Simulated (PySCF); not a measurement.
**Se⁺: atomic calculation**

System: Se⁺, configuration 1s2 2s2 2p6 3s2 3p6 3d10 4s2 4p2 5s1, multiplicity 4.
Method: unrestricted PBE0, def2-TZVPPD, non-relativistic, point nucleus (PySCF).

### Input file
```python
from pyscf import gto, scf, dft, mp, cc
import basis_set_exchange as bse
mol = gto.M(atom="Se 0 0 0", charge=1, spin=3, symmetry="D2h",
            basis=gto.basis.parse(bse.get_basis("def2-TZVPPD", elements=["Se"], fmt="nwchem")))
mf = dft.UKS(mol, xc="PBE0")
mf.irrep_nelec = {'Ag': (7, 6), 'B1g': (1, 1), 'B2g': (1, 1), 'B3g': (1, 1), 'B1u': (3, 2), 'B2u': (3, 2), 'B3u': (2, 2)}
mf.kernel()
```

The script is an equivalent of what the driver set up; the driver started from orbitals of its own, so the log can be shorter than this script's would be, and it computed the properties (radii, ⟨L²⟩, response) afterwards. It held the occupations shell by shell, which the script's counts by irreducible representation don't always enforce.

### Log (extracts)
```
damping factor = 0
level_shift factor = 0
DIIS = <class 'pyscf.scf.diis.CDIIS'>
diis_start_cycle = 1
diis_space = 10
diis_damp = 0
SCF conv_tol = 1e-09
SCF conv_tol_grad = None
number electrons alpha = 18  beta = 15
XC functionals = PBE0
    C. Adamo and V. Barone.,  J. Chem. Phys. 110, 6158 (1999)
    M. Ernzerhof and G. E. Scuseria.,  J. Chem. Phys. 110, 5029 (1999)
cycle= 1 E= -2400.40782579659  delta_E= -0.00729  |g|= 0.0833  |ddm|= 0.379
cycle= 2 E= -2400.40843584554  delta_E= -0.00061  |g|= 0.0612  |ddm|=  0.1
cycle= 3 E= -2400.40896474196  delta_E= -0.000529  |g|= 0.00343  |ddm|= 0.0417
cycle= 4 E= -2400.40910917281  delta_E= -0.000144  |g|= 0.0022  |ddm|= 0.0567
cycle= 5 E= -2400.40923880944  delta_E= -0.00013  |g|= 0.000914  |ddm|= 0.0873
cycle= 6 E= -2400.40926269316  delta_E= -2.39e-05  |g|= 0.000103  |ddm|= 0.0565
cycle= 7 E= -2400.40926270536  delta_E= -1.22e-08  |g|= 3.73e-05  |ddm|= 0.000772
cycle= 8 E= -2400.40926271514  delta_E= -9.78e-09  |g|= 2.85e-06  |ddm|= 0.0012
cycle= 9 E= -2400.40926271516  delta_E= -2.73e-11  |g|= 8.01e-07  |ddm|= 4.13e-05
converged SCF energy = -2400.40926271516  <S^2> = 3.7524998  2S+1 = 4.0012497
```

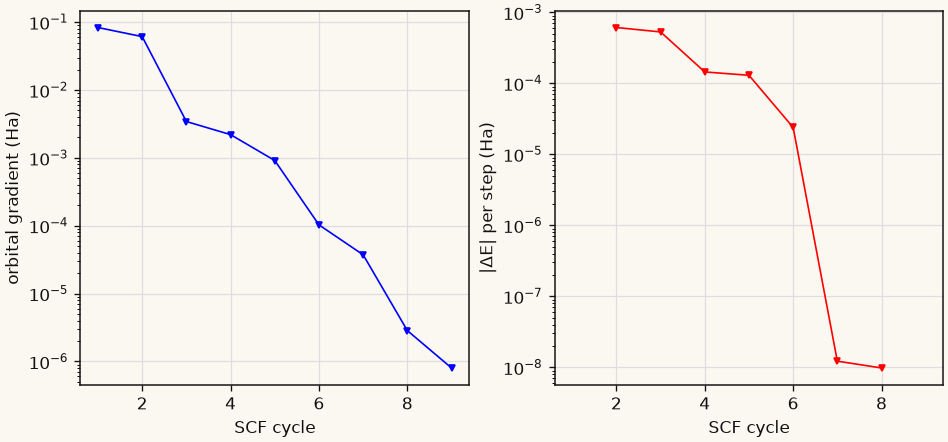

**Figure 1.** Convergence: orbital gradient and change of the energy from step to step (the smallest changes aren't drawn) against the SCF cycle. The residual falls at every step. It goes from 0.083 to 8.0×10⁻⁷ in 9 steps.

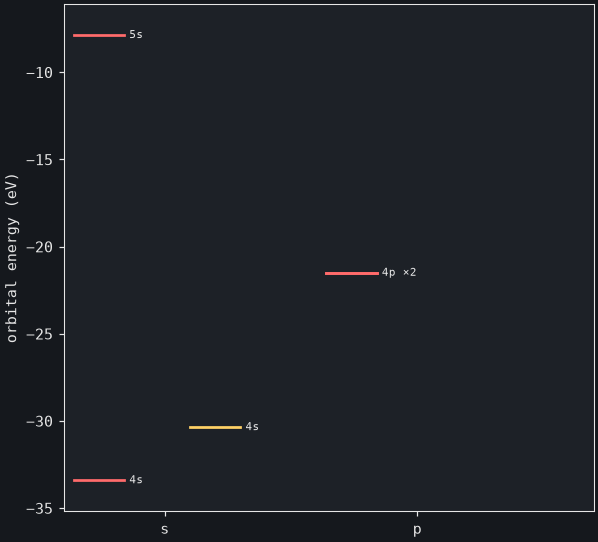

**Figure 2.** Orbital energies of the mean field, from the top down to −33.4 eV, by angular momentum, α spin at the left of each column and β at the right; ×n counts the orbitals under one label. Empty levels that the record names by l alone aren't drawn. The highest filled orbital is 5s α at −7.87 eV, the lowest empty one p α at −18.6 eV.

### Summary

| quantity | value |
| --- | --- |
| outcome | converged |
| total energy | −2400.4093 hartree |
| kinetic energy | 2397.3518 hartree |
| ⟨S²⟩ | 3.752 |
| ⟨L²⟩ | 2.29 |
| SCF iterations | 9 |
| hardware | 1 CPU thread, shared host |
| CPU time | 5.9 s (integrals apart) |

### Remarks

The driver held the occupations shell by shell, and empty p levels lie below the filled 5s. This is not the ground configuration of the species. Caveats: unstable response matrix: no polarizability.
